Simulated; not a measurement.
# GaOs: a trial structure relaxed, part 2 of 3

Where does GaOs go from the start given, hexagonal BN type (P6_3/mmc, No. 194)?

DFT PBE, scalar-relativistic, plane waves, PAW. The steps go on from the part before.

### Step 3. Coarse relaxation

Edit input.yaml of step 2 so:

```diff
@@ -23 +23,6 @@
   eigenvalues: true
+relax:
+  adjacent_minimum: "off"
+  f_tol: 0.04
+  max_steps: 70
+  cell: { stress_tol: 0.4 }
```

On the command line:

```sh
$ dft run input.yaml --threads 1 --pin off --max-ram 2560MiB --backend cpu --events-out ev --progress --plain --runs-dir out
```

What it wrote:

```text
Warning: RAYON_NUM_THREADS=1 ignored (pool sized by the plan → 1); use --threads N
Engine: dft, aarch64-unknown-linux-gnu
Pseudopotentials: kind: paw
Pseudopotential: Ga, paw, valence charge 13, recommended cutoff 420 eV (normal), Ga.paw
Pseudopotential: Os, paw, valence charge 16, recommended cutoff 420 eV (normal), Os.paw
Functional definition: PBE
  parameter kappa = 0.804
  parameter beta = 0.06672455060314922
  exchange = pbe_x(kappa = kappa, mu = beta*pi^2/3)
  correlation = pbe_c(beta = beta)
Crystal: 4 atoms, lattice volume = 82.597 Å³
Basis set: ecut = 420 eV, 1649 PW (Γ), exchange–correlation on 48×48×120 points (8 copies of the dense FFT grid, shifted against one another)
Bands: 35, of which v1, the nominal top of the filled ones, is band 29 counted from 1 (28 counted from 0)
Symmetry: 24 space group operations
Space group: P63/mmc (ITA 194), of the structure as read, at distance tolerance 4.4e-5 Å
k-points: 14 of 72
Non-local potential: Ga, projectors of the file, l = 0: 2, l = 1: 2, l = 2: 3, l = 3: 1
Non-local potential: Os, projectors of the file, l = 0: 3, l = 1: 2, l = 2: 2, l = 3: 1
PAW form: soft (Blöchl's): semilocal exchange-correlation on the pseudo side does not see the compensation charge
PAW one-centre angular grid: Ga, 590 points (default); XC on 64 Gauss nodes
PAW one-centre angular grid: Os, 590 points (default); XC on 64 Gauss nodes
Initial density: superposition of atomic densities (neutral atoms: chi_scale 0, normalization atom), corrected by the library's trained network
Initial wavefunctions: pseudopotential atomic-orbital guess
Functional: x = pbe(κ = 0.804, μ = 0.2195149727645171), c = pbe(β = 0.06672455060314922)
SCF iter   1: F=—  HF=-30307.920847 eV  |F-HF|=—  |Δ(HF+E_count)|=         —  Δρ=1.60e-2  dr2=1.58e-1  ethr=1.77e-3  ⟨swp⟩=6.5  Hψ=2091  notcnv=0
preconditioner: auto → LDOS  [metal: Δε(μ)=0.014 eV  Ē_g=12.884 eV  σ=0.100 eV  W_gap=0.08  n_scr=24 (ndim 8)  ℏωp=26.5 eV  f_vac=0.209  D(μ)=14.42/eV (n_scr^D=224)  β→1.0]
SCF iter   2: F=—  HF=-30307.958891 eV  |F-HF|=—  |Δ(HF+E_count)|=   3.80e-2  Δρ=2.15e-2  dr2=2.84e-1  ethr=2.72e-4  ⟨swp⟩=2.1  Hψ=998  notcnv=0  defer=12
SCF iter   3: F=—  HF=-30307.919861 eV  |F-HF|=—  |Δ(HF+E_count)|=   3.90e-2  Δρ=3.94e-3  dr2=1.35e-2  ethr=2.72e-4  ⟨swp⟩=2.6  Hψ=806  notcnv=0  defer=12
SCF iter   4: F=—  HF=-30307.920754 eV  |F-HF|=—  |Δ(HF+E_count)|=   8.93e-4  Δρ=1.74e-3  dr2=2.74e-3  ethr=2.34e-5  ⟨swp⟩=1.3  Hψ=486  notcnv=0  defer=12
SCF iter   5: F=—  HF=-30307.920561 eV  |F-HF|=—  |Δ(HF+E_count)|=   1.93e-4  Δρ=8.66e-4  dr2=7.61e-4  ethr=4.73e-6  ⟨swp⟩=2.0  Hψ=661  notcnv=0  defer=12
SCF iter   6: F=—  HF=-30307.920506 eV  |F-HF|=—  |Δ(HF+E_count)|=   5.50e-5  Δρ=7.02e-4  dr2=4.21e-4  ethr=1.31e-6  ⟨swp⟩=2.0  Hψ=628  notcnv=0  defer=12
SCF iter   7: F=—  HF=-30307.920373 eV  |F-HF|=—  |Δ(HF+E_count)|=   1.34e-4  Δρ=2.59e-4  dr2=3.16e-5  ethr=7.26e-7  ⟨swp⟩=2.0  Hψ=741  notcnv=0  defer=12
SCF iter   8: F=—  HF=-30307.920373 eV  |F-HF|=—  |Δ(HF+E_count)|=   1.05e-7  Δρ=1.08e-4  dr2=3.74e-6  ethr=5.45e-8  ⟨swp⟩=2.0  Hψ=643  notcnv=0  defer=12
SCF iter   9: F=—  HF=-30307.920374 eV  |F-HF|=—  |Δ(HF+E_count)|=   8.41e-7  Δρ=4.25e-5  dr2=7.57e-7  ethr=6.44e-9  ⟨swp⟩=2.0  Hψ=621  notcnv=0  defer=12
SCF iter  10: F=-30307.920374 eV  HF=-30307.920374 eV  |F-HF|=1.59e-9  |Δ(HF+E_count)|=   1.26e-7  Δρ=1.13e-5  dr2=5.70e-8  ethr=1.72e-10  ⟨swp⟩=7.3  Hψ=2162  notcnv=0
SCF 1 converged in 10 iterations: F = -30307.920374 eV  dr2 = 5.70e-8
relax step   1: F+E_penalty+E_count = -30307.92037388 eV  Δ(F+E_penalty+E_count) = +0.000e0 eV  max|allowed force component| = 1.342e-16 eV/Å  Δτ_max = 0.0000 Å  P = +122.521 GPa  Ω = 82.597 Å³  (10 SCF iters, dr2 threshold 1.00e-7 eV, accepted)
Crystal: 4 atoms, lattice volume = 90.729 Å³
Basis set: ecut = 420 eV, 1763 PW (Γ), exchange–correlation on 48×48×120 points (8 copies of the dense FFT grid, shifted against one another)
Initial density: handed on by an earlier stage of this run
Initial wavefunctions: those handed on with the density
iter 1 solved again at ethr=6.63e-4 eV; its pass at ethr=3.10e-3 eV (dr2=3.84e-1 eV) is discarded
SCF iter   1: F=—  HF=-30315.627736 eV  |F-HF|=—  |Δ(HF+E_count)|=         —  Δρ=1.73e-2  dr2=3.81e-1  ethr=6.63e-4  ⟨swp⟩=1.1  Hψ=2692  notcnv=0
preconditioner: auto → LDOS  [metal: Δε(μ)=0.038 eV  Ē_g=12.052 eV  σ=0.100 eV  W_gap=0.21  n_scr=24 (ndim 8)  ℏωp=25.3 eV  f_vac=0.213  D(μ)=13.68/eV (n_scr^D=212)  β→1.0]
SCF iter   2: F=—  HF=-30315.575860 eV  |F-HF|=—  |Δ(HF+E_count)|=   5.19e-2  Δρ=1.25e-2  dr2=1.32e-1  ethr=6.57e-4  ⟨swp⟩=2.0  Hψ=868  notcnv=0
SCF iter   3: F=—  HF=-30315.545059 eV  |F-HF|=—  |Δ(HF+E_count)|=   3.08e-2  Δρ=6.73e-3  dr2=5.14e-2  ethr=2.28e-4  ⟨swp⟩=2.0  Hψ=868  notcnv=0
SCF iter   4: F=—  HF=-30315.531763 eV  |F-HF|=—  |Δ(HF+E_count)|=   1.33e-2  Δρ=4.23e-3  dr2=1.35e-2  ethr=8.86e-5  ⟨swp⟩=2.0  Hψ=777  notcnv=0
SCF iter   5: F=—  HF=-30315.532191 eV  |F-HF|=—  |Δ(HF+E_count)|=   4.28e-4  Δρ=2.63e-3  dr2=3.83e-3  ethr=2.33e-5  ⟨swp⟩=1.1  Hψ=509  notcnv=0
SCF iter   6: F=—  HF=-30315.532265 eV  |F-HF|=—  |Δ(HF+E_count)|=   7.32e-5  Δρ=1.03e-3  dr2=6.67e-4  ethr=6.60e-6  ⟨swp⟩=2.4  Hψ=801  notcnv=0
SCF iter   7: F=—  HF=-30315.532470 eV  |F-HF|=—  |Δ(HF+E_count)|=   2.06e-4  Δρ=2.98e-4  dr2=4.70e-5  ethr=1.15e-6  ⟨swp⟩=1.9  Hψ=683  notcnv=0
SCF iter   8: F=—  HF=-30315.532483 eV  |F-HF|=—  |Δ(HF+E_count)|=   1.23e-5  Δρ=9.14e-5  dr2=3.49e-6  ethr=8.11e-8  ⟨swp⟩=2.1  Hψ=791  notcnv=0
SCF iter   9: F=—  HF=-30315.532483 eV  |F-HF|=—  |Δ(HF+E_count)|=   3.53e-7  Δρ=3.73e-5  dr2=4.26e-7  ethr=6.02e-9  ⟨swp⟩=2.0  Hψ=810  notcnv=0
SCF iter  10: F=-30315.532483 eV  HF=-30315.532483 eV  |F-HF|=7.14e-9  |Δ(HF+E_count)|=   8.01e-8  Δρ=1.27e-5  dr2=4.77e-8  ethr=6.90e-10  ⟨swp⟩=7.0  Hψ=2229  notcnv=0
SCF 2 converged in 10 iterations: F = -30315.532483 eV  dr2 = 4.77e-8
relax step   2: F+E_penalty+E_count = -30315.53248322 eV  Δ(F+E_penalty+E_count) = -7.612e0 eV  max|allowed force component| = 1.122e-16 eV/Å  Δτ_max = 0.0000 Å  P = +75.395 GPa  Ω = 90.729 Å³  energy of the carried Pulay correction = -9.049e-3 eV  (10 SCF iters, dr2 threshold 4.00e-7 eV, accepted)
Crystal: 4 atoms, lattice volume = 98.883 Å³
Basis set: ecut = 420 eV, 1913 PW (Γ), exchange–correlation on 48×48×120 points (8 copies of the dense FFT grid, shifted against one another)
iter 1 solved again at ethr=3.75e-4 eV; its pass at ethr=3.10e-3 eV (dr2=2.17e-1 eV) is discarded
SCF iter   1: F=—  HF=-30320.443574 eV  |F-HF|=—  |Δ(HF+E_count)|=         —  Δρ=1.13e-2  dr2=2.16e-1  ethr=3.75e-4  ⟨swp⟩=1.9  Hψ=2830  notcnv=0
preconditioner: auto → LDOS  [metal: Δε(μ)=0.021 eV  Ē_g=11.240 eV  σ=0.100 eV  W_gap=0.12  n_scr=36 (ndim 8)  ℏωp=24.2 eV  f_vac=0.204  D(μ)=13.83/eV (n_scr^D=210)  β→1.0]
SCF iter   2: F=—  HF=-30320.408231 eV  |F-HF|=—  |Δ(HF+E_count)|=   3.53e-2  Δρ=1.13e-2  dr2=6.79e-2  ethr=3.73e-4  ⟨swp⟩=2.1  Hψ=869  notcnv=0
SCF iter   3: F=—  HF=-30320.397953 eV  |F-HF|=—  |Δ(HF+E_count)|=   1.03e-2  Δρ=3.80e-3  dr2=2.34e-2  ethr=1.17e-4  ⟨swp⟩=2.0  Hψ=908  notcnv=0  defer=1
SCF iter   4: F=—  HF=-30320.395887 eV  |F-HF|=—  |Δ(HF+E_count)|=   2.07e-3  Δρ=2.57e-3  dr2=7.77e-3  ethr=4.03e-5  ⟨swp⟩=2.1  Hψ=742  notcnv=0  defer=1
SCF iter   5: F=—  HF=-30320.394872 eV  |F-HF|=—  |Δ(HF+E_count)|=   1.02e-3  Δρ=8.09e-4  dr2=4.00e-4  ethr=1.34e-5  ⟨swp⟩=2.0  Hψ=802  notcnv=0  defer=1
SCF iter   6: F=—  HF=-30320.394967 eV  |F-HF|=—  |Δ(HF+E_count)|=   9.48e-5  Δρ=4.62e-4  dr2=1.10e-4  ethr=6.90e-7  ⟨swp⟩=2.0  Hψ=849  notcnv=0  defer=1
SCF iter   7: F=—  HF=-30320.394977 eV  |F-HF|=—  |Δ(HF+E_count)|=   1.01e-5  Δρ=1.26e-4  dr2=9.35e-6  ethr=1.90e-7  ⟨swp⟩=2.0  Hψ=648  notcnv=0  defer=1
SCF iter   8: F=-30320.394979 eV  HF=-30320.394979 eV  |F-HF|=1.63e-7  |Δ(HF+E_count)|=   1.81e-6  Δρ=1.80e-5  dr2=1.34e-7  ethr=6.90e-10  ⟨swp⟩=8.0  Hψ=2991  notcnv=0
SCF 3 converged in 8 iterations: F = -30320.394979 eV  dr2 = 1.34e-7
relax step   3: F+E_penalty+E_count = -30320.39497883 eV  Δ(F+E_penalty+E_count) = -4.862e0 eV  max|allowed force component| = 2.059e-16 eV/Å  Δτ_max = 0.0000 Å  P = +43.623 GPa  Ω = 98.883 Å³  energy of the carried Pulay correction = -1.747e-2 eV  (8 SCF iters, dr2 threshold 4.00e-7 eV, accepted)
[... from here on, the SCF cycles and remarks between the steps are left out ...]
relax step   4: F+E_penalty+E_count = -30323.25393036 eV  Δ(F+E_penalty+E_count) = -2.859e0 eV  max|allowed force component| = 2.220e-16 eV/Å  Δτ_max = 0.0000 Å  P = +21.887 GPa  Ω = 106.689 Å³  energy of the carried Pulay correction = -2.507e-2 eV  (9 SCF iters, dr2 threshold 4.00e-7 eV, accepted)
relax step   5: F+E_penalty+E_count = -30324.80952345 eV  Δ(F+E_penalty+E_count) = -1.556e0 eV  max|allowed force component| = 2.614e-16 eV/Å  Δτ_max = 0.0000 Å  P = +6.485 GPa  Ω = 110.279 Å³  energy of the carried Pulay correction = -2.941e-2 eV  (8 SCF iters, dr2 threshold 4.00e-7 eV, accepted)
relax step   6: F+E_penalty+E_count = -30325.37213622 eV  Δ(F+E_penalty+E_count) = -5.626e-1 eV  max|allowed force component| = 1.527e-16 eV/Å  Δτ_max = 0.0000 Å  P = +0.326 GPa  Ω = 108.371 Å³  energy of the carried Pulay correction = -2.888e-2 eV  (7 SCF iters, dr2 threshold 4.00e-7 eV, accepted)
relax step   7: F+E_penalty+E_count = -30325.89464808 eV  Δ(F+E_penalty+E_count) = -5.225e-1 eV  max|allowed force component| = 4.626e-17 eV/Å  Δτ_max = 0.0000 Å  P = -3.963 GPa  Ω = 104.666 Å³  energy of the carried Pulay correction = -2.669e-2 eV  (7 SCF iters, dr2 threshold 4.00e-7 eV, accepted)
relax step   8: F+E_penalty+E_count = -30326.50642794 eV  Δ(F+E_penalty+E_count) = -6.118e-1 eV  max|allowed force component| = 5.089e-17 eV/Å  Δτ_max = 0.0000 Å  P = -5.832 GPa  Ω = 99.288 Å³  energy of the carried Pulay correction = -2.270e-2 eV  (7 SCF iters, dr2 threshold 4.00e-7 eV, accepted)
relax step   9: F+E_penalty+E_count = -30327.27157106 eV  Δ(F+E_penalty+E_count) = -7.651e-1 eV  max|allowed force component| = 7.633e-17 eV/Å  Δτ_max = 0.0000 Å  P = -7.439 GPa  Ω = 93.616 Å³  energy of the carried Pulay correction = -1.809e-2 eV  (7 SCF iters, dr2 threshold 4.00e-7 eV, accepted)
relax step  10: F+E_penalty+E_count = -30328.18392427 eV  Δ(F+E_penalty+E_count) = -9.124e-1 eV  max|allowed force component| = 6.838e-17 eV/Å  Δτ_max = 0.0000 Å  P = -11.602 GPa  Ω = 88.925 Å³  energy of the carried Pulay correction = -1.425e-2 eV  (6 SCF iters, dr2 threshold 4.00e-7 eV, accepted)
relax step  11: F+E_penalty+E_count = -30329.17307126 eV  Δ(F+E_penalty+E_count) = -9.891e-1 eV  max|allowed force component| = 8.211e-17 eV/Å  Δτ_max = 0.0000 Å  P = -11.238 GPa  Ω = 82.858 Å³  energy of the carried Pulay correction = -8.473e-3 eV  (6 SCF iters, dr2 threshold 4.00e-7 eV, accepted)
relax step  12: F+E_penalty+E_count = -30329.99459316 eV  Δ(F+E_penalty+E_count) = -8.215e-1 eV  max|allowed force component| = 7.517e-17 eV/Å  Δτ_max = 0.0000 Å  P = -5.780 GPa  Ω = 76.351 Å³  energy of the carried Pulay correction = -1.629e-3 eV  (6 SCF iters, dr2 threshold 4.00e-7 eV, accepted)
relax step  13: F+E_penalty+E_count = -30329.97887164 eV  Δ(F+E_penalty+E_count) = +1.572e-2 eV  max|allowed force component| = 1.480e-16 eV/Å  Δτ_max = 0.0000 Å  P = +7.646 GPa  Ω = 70.267 Å³  energy of the carried Pulay correction = +5.322e-3 eV  (7 SCF iters, dr2 threshold 4.00e-7 eV, rejected (line search))
relax step  14: F+E_penalty+E_count = -30330.14863666 eV  Δ(F+E_penalty+E_count) = -1.540e-1 eV  max|allowed force component| = 1.318e-16 eV/Å  Δτ_max = 0.0000 Å  P = -0.379 GPa  Ω = 73.253 Å³  energy of the carried Pulay correction = +1.848e-3 eV  (8 SCF iters, accepted)
relax step  15: F+E_penalty+E_count = -30330.14919488 eV  Δ(F+E_penalty+E_count) = -5.582e-4 eV  max|allowed force component| = 1.850e-17 eV/Å  Δτ_max = 0.0000 Å  P = +0.028 GPa  Ω = 73.085 Å³  energy of the carried Pulay correction = +2.046e-3 eV  (4 SCF iters, dr2 threshold 4.00e-7 eV, accepted)
relax step  16: F+E_penalty+E_count = -30330.73246176 eV  Δ(F+E_penalty+E_count) = -5.833e-1 eV  max|allowed force component| = 8.789e-17 eV/Å  Δτ_max = 0.0000 Å  P = +9.937 GPa  Ω = 73.085 Å³  stress off target by 1.48e1 GPa  SCF on the basis re-selected at this cell (its energy is not comparable with the rows above)  (8 SCF iters)
relax step  17: F+E_penalty+E_count = -30330.95323377 eV  Δ(F+E_penalty+E_count) = -2.208e-1 eV  max|allowed force component| = 5.089e-17 eV/Å  Δτ_max = 0.0000 Å  P = +2.772 GPa  Ω = 76.588 Å³  energy of the carried Pulay correction = -1.323e-3 eV  (7 SCF iters, dr2 threshold 4.00e-7 eV, accepted)
relax step  18: F+E_penalty+E_count = -30330.96621726 eV  Δ(F+E_penalty+E_count) = -1.298e-2 eV  max|allowed force component| = 9.252e-17 eV/Å  Δτ_max = 0.0000 Å  P = -0.089 GPa  Ω = 78.236 Å³  energy of the carried Pulay correction = -1.953e-3 eV  (5 SCF iters, dr2 threshold 4.00e-7 eV, accepted)
iter 1 solved again at ethr=1.87e-7 eV; its pass at ethr=3.10e-3 eV (dr2=1.09e-4 eV) is discarded
SCF iter   1: F=—  HF=-30330.960175 eV  |F-HF|=—  |Δ(HF+E_count)|=         —  Δρ=9.25e-4  dr2=2.07e-5  ethr=1.87e-7  ⟨swp⟩=3.1  Hψ=2982  notcnv=0
preconditioner: auto → LDOS  [metal: Δε(μ)=0.017 eV  Ē_g=11.119 eV  σ=0.100 eV  W_gap=0.10  n_scr=22 (ndim 8)  ℏωp=27.2 eV  f_vac=0.055  D(μ)=7.27/eV (n_scr^D=84)  β→1.0]
SCF iter   2: F=—  HF=-30330.968078 eV  |F-HF|=—  |Δ(HF+E_count)|=   7.90e-3  Δρ=7.19e-5  dr2=5.65e-6  ethr=3.57e-8  ⟨swp⟩=2.9  Hψ=812  notcnv=0
SCF iter   3: F=—  HF=-30330.968071 eV  |F-HF|=—  |Δ(HF+E_count)|=   7.31e-6  Δρ=4.22e-5  dr2=1.29e-6  ethr=9.75e-9  ⟨swp⟩=2.0  Hψ=776  notcnv=0
SCF iter   4: F=—  HF=-30330.968072 eV  |F-HF|=—  |Δ(HF+E_count)|=   7.98e-7  Δρ=2.42e-5  dr2=5.27e-7  ethr=2.22e-9  ⟨swp⟩=2.0  Hψ=751  notcnv=0
SCF iter   5: F=—  HF=-30330.968073 eV  |F-HF|=—  |Δ(HF+E_count)|=   1.19e-6  Δρ=9.09e-6  dr2=9.30e-8  ethr=9.08e-10  ⟨swp⟩=2.0  Hψ=734  notcnv=0
SCF iter   6: F=-30330.968073 eV  HF=-30330.968073 eV  |F-HF|=2.26e-9  |Δ(HF+E_count)|=   1.13e-7  Δρ=1.46e-6  dr2=8.32e-10  ethr=4.41e-12  ⟨swp⟩=3.1  Hψ=2013  notcnv=0
SCF 19 converged in 6 iterations: F = -30330.968073 eV  dr2 = 8.32e-10
relax step  19: F+E_penalty+E_count = -30330.96807284 eV  Δ(F+E_penalty+E_count) = -1.856e-3 eV  max|allowed force component| = 3.701e-17 eV/Å  Δτ_max = 0.0000 Å  P = -0.089 GPa  Ω = 78.236 Å³  stress off target by 1.50e-1 GPa  SCF on the basis re-selected at this cell (its energy is not comparable with the rows above)  (6 SCF iters)
basis re-selected at this cell: Δ(F+E_penalty+E_count) = -1.856e-3 eV, ΔP = -0.001 GPa vs the last step (what re-selecting the basis moved, of the pressure what is left beyond the Pulay correction that the steps carried, after the strain that the cell walked since its last selection, with what the two solves' SCF thresholds leave and, on support functions, any second-order correction that the steps lacked; it is no measure of the basis error at this ecutwfc). This SCF's stress stands 1.50e-1 GPa from its target on what of the cell is left free (relax.cell.stress_tol is 4.00e-1 GPa) and its largest allowed force component is 3.70e-17 eV/Å (relax.f_tol is 4.00e-2 eV/Å): within both
SCF converged after 6 iterations
Free energy (F): -30330.968073 eV
Harris-Foulkes:  -30330.968073 eV  (|F-HF|=2.26e-9)
Internal energy: -30330.931711 eV  (E = F + TS)
E sigma→0 (E₀):  -30330.949892 eV
Entropy (-TS):   -0.036362 eV (-9.090 meV/atom)
Fermi energy:    12.312077 eV
--- Per-component energies (eV) ---
  E_band       = -504.978996
  E_kinetic    = 1363.191927
  E_local      = -6806.446268  (includes V_loc(G=0)·N_el)
  E_nonlocal   = 842.676925
  E_hartree    = 3006.212245
  E_xc         = -670.375935
  E_vxc        = -681.991845  (∫ρ·V_xc dr)
  E_paw        = -21997.605239  (= ΣΔE_a)
  E_vpaw       = -1234.833436  (= ΣTr[D̂ρ^β])
  E_aug_tail   = -0.000358  (compensation charges beyond the density's cutoff)
  E_ewald      = -6068.585007
  E_smearing   = -0.036362  (= −TS)
  E_closure    = -0.000000  (closes the sum)
  Σ components = -30330.968073   (vs F -30330.968073, Δ=0.00e0)
--- Forces (eV/Å), atoms counted from 1 ---
  atom   1  Ga     0.00000000     0.00000000     0.00000000
  atom   2  Ga     0.00000000    -0.00000000     0.00000000
  atom   3  Os    -0.00000000    -0.00000000     0.00000000
  atom   4  Os    -0.00000000     0.00000000     0.00000000
  max |Σ_I F_I| component: 2.31e-17 eV/Å
--- Stress (GPa, compression-positive) ---
       -0.149848       0.000000       0.000000
        0.000000      -0.149848       0.000000
        0.000000       0.000000       0.031280
  P = ⅓ Tr σ = -0.0895 GPa (-0.895 kbar)
--- Band table (eV; the first three rows and the last of 14) ---
  k-point 0: bands = ["-72.8457", "-72.8434", "-32.5481", "-32.4970", "-32.2723", "-32.2723", "-32.2503", "-32.2503", "-1.8602", "-1.8297", "-1.7175", "-1.7175", "-1.6356", "-1.6356", "-1.6327", "-1.6327", "-1.6013", "-1.6013", "2.9235", "5.9685", "9.8820", "9.8820", "9.9307", "9.9307", "10.6050", "10.6050", "10.6733", "11.5739", "12.1845", "12.1845", "14.6275", "16.8321", "16.8321", "17.9753", "18.6100"]
  k-point 1: bands = ["-72.8445", "-72.8445", "-32.5254", "-32.5254", "-32.2614", "-32.2614", "-32.2614", "-32.2614", "-1.7506", "-1.7506", "-1.6699", "-1.6699", "-1.6699", "-1.6699", "-1.6090", "-1.6090", "-1.6090", "-1.6090", "4.7022", "4.7022", "9.2495", "9.2495", "9.3157", "9.3157", "9.3157", "9.3157", "12.0714", "12.0714", "12.0714", "12.0714", "17.2989", "17.2989", "18.5331", "18.5331", "18.5331"]
  k-point 2: bands = ["-72.8456", "-72.8435", "-32.5450", "-32.5000", "-32.2732", "-32.2723", "-32.2522", "-32.2497", "-1.8548", "-1.8284", "-1.7234", "-1.7134", "-1.6549", "-1.6482", "-1.6382", "-1.6304", "-1.6066", "-1.5978", "3.2115", "6.0391", "9.6254", "9.8775", "10.0380", "10.2219", "10.3074", "10.4936", "10.5695", "11.7307", "12.3084", "12.8393", "14.1591", "15.7649", "15.8262", "17.7834", "18.7681"]
  k-point 13: bands = ["-72.8445", "-72.8445", "-32.5269", "-32.5269", "-32.2632", "-32.2632", "-32.2624", "-32.2624", "-1.7316", "-1.7316", "-1.6858", "-1.6858", "-1.6655", "-1.6655", "-1.6530", "-1.6530", "-1.6412", "-1.6412", "6.5509", "6.5509", "7.6610", "7.6610", "9.7748", "9.7748", "10.1580", "10.1580", "11.3061", "11.3061", "12.8711", "12.8711", "13.0529", "13.0529", "14.4275", "14.4275", "21.4884"]
--- Relaxed structure (17 steps of the walk, 16 accepted, 2 SCFs on fresh bases) ---
  F+E_penalty+E_count = -30330.96807284 eV   max|allowed force component| = 3.701e-17 eV/Å   (the final SCF, on the basis selected at the relaxed cell)
  cell:  # Å, volume = 78.2364 Å³
    - [4.28087358280006, 3.747743258947867e-11, 0.0]
    - [-2.140436791432487, 3.70734527307582, 0.0]
    - [0.0, 0.0, 4.929621069352816]
  atoms:
    - { symbol: Ga, position: [0.3333333333333333, 0.6666666666666667, 0.25] }
    - { symbol: Ga, position: [0.6666666666666665, 0.3333333333333334, 0.75] }
    - { symbol: Os, position: [0.3333333333333333, 0.6666666666666667, 0.75] }
    - { symbol: Os, position: [0.6666666666666665, 0.3333333333333334, 0.25] }
```

It took 65 s on 1 thread of Arm Neoverse V1, shared host; peak memory 0.37 GiB.

The steps of the relaxation:

| step | energy from step 1 (eV/cell) | largest force component (eV/Å) | pressure (GPa) | volume (Å³) |
| --- | --- | --- | --- | --- |
| 1 | 0.0000 | 0.0000 | 122.52 | 82.60 |
| 2 | -7.6121 | 0.0000 | 75.40 | 90.73 |
| 3 | -12.4746 | 0.0000 | 43.62 | 98.88 |
| 4 | -15.3336 | 0.0000 | 21.89 | 106.69 |
| 5 | -16.8891 | 0.0000 | 6.48 | 110.28 |
| 6 | -17.4518 | 0.0000 | 0.33 | 108.37 |
| 7 | -17.9743 | 0.0000 | -3.96 | 104.67 |
| 8 | -18.5861 | 0.0000 | -5.83 | 99.29 |
| 9 | -19.3512 | 0.0000 | -7.44 | 93.62 |
| 10 | -20.2635 | 0.0000 | -11.60 | 88.92 |
| 11 | -21.2527 | 0.0000 | -11.24 | 82.86 |
| 12 | -22.0742 | 0.0000 | -5.78 | 76.35 |
| 13 | -22.0585 | 0.0000 | 7.65 | 70.27 |
| 14 | -22.2283 | 0.0000 | -0.38 | 73.25 |
| 15 | -22.2288 | 0.0000 | 0.03 | 73.08 |
| 16 | -22.8121 | 0.0000 | 9.94 | 73.08 |
| 17 | -23.0329 | 0.0000 | 2.77 | 76.59 |
| 18 | -23.0458 | 0.0000 | -0.09 | 78.24 |
| 19 | -23.0477 | 0.0000 | -0.09 | 78.24 |

Step 1 is the start. Steps 16, 19 each repeat the geometry before them on a plane-wave basis chosen anew, so the energy can jump there without any move. Step 13 was tried and not accepted.

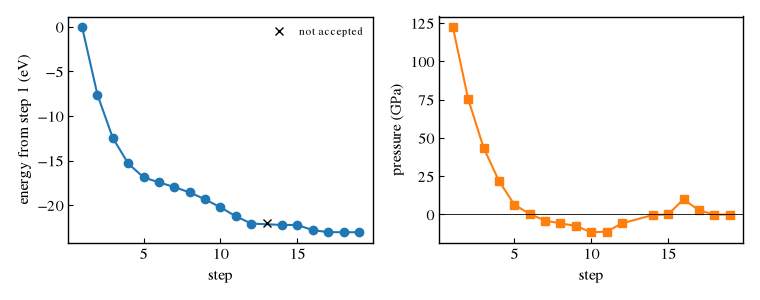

Energy and pressure along the relaxation.

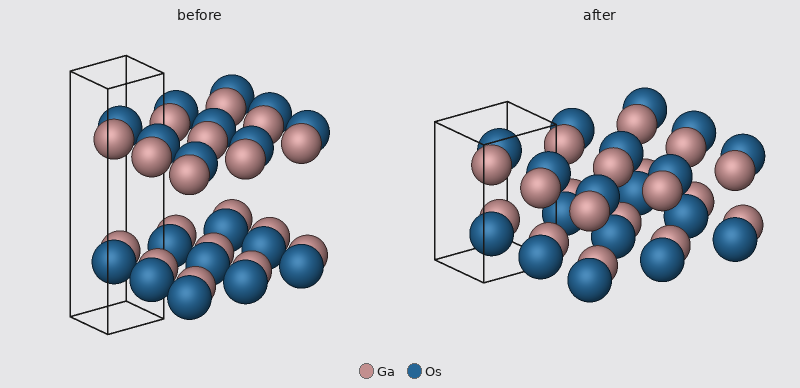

Before and after, at one scale.

|  | before | after | change |
| --- | --- | --- | --- |
| a (Å) | 3.297 | 4.281 | +29.8 % |
| b (Å) | 3.297 | 4.281 | +29.8 % |
| c (Å) | 8.772 | 4.930 | -43.8 % |
| volume (Å³/atom) | 20.65 | 19.56 | -5.3 % |
| shortest distance (Å) | 1.904 | 2.465 | +29.5 % |
| space group (0.01 Å) | P6_3/mmc | P6_3/mmc | same |

The run keeps the 24 symmetry operations of the start, so it could not have lowered the symmetry.

(Continued in part 3 of 3.)
